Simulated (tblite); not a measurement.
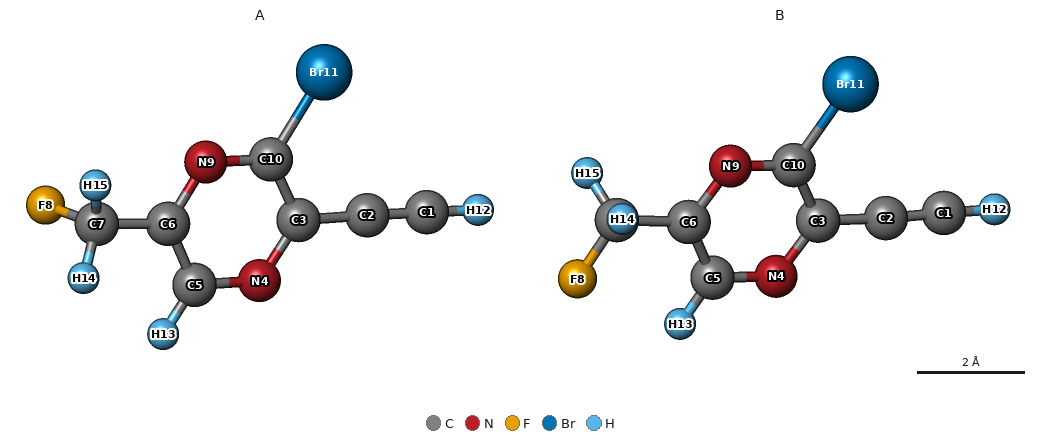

Two geometries of C7H4BrFN2, drawn at one scale. One is the start of a relaxation, the other its converged end. Style: ball-and-stick. Shown at a tilt.

All numbers below come from GFN2-xTB geometry optimisation, gas phase in tblite 0.8.0. 

### Which one is relaxed?

Structure B is the relaxed one. The largest move after the best rigid fit is that of F8, 1.53 Å. Largest moves by element: F 1.53 Å, H 1.37 Å, Br 0.59 Å, C 0.27 Å, N 0.24 Å. Among the contacts that change: C7–H15 1.139 → 1.096 Å, N9–C10 1.348 → 1.309 Å, N4–C5 1.351 → 1.319 Å, C6–N9 1.359 → 1.330 Å. Among the angles between lasting bonds that change: N4–C5–H13 122.3° → 116.6°, N4–C5–C6 117.1° → 121.5°, N9–C10–Br11 120.0° → 116.3°. Groups turn about C6–C7 by about 90°. After 97 geometry steps the energy has fallen by 43.7 kJ/mol. Cost: 0.69 s on 1 thread of Arm Neoverse V2 (shared host).
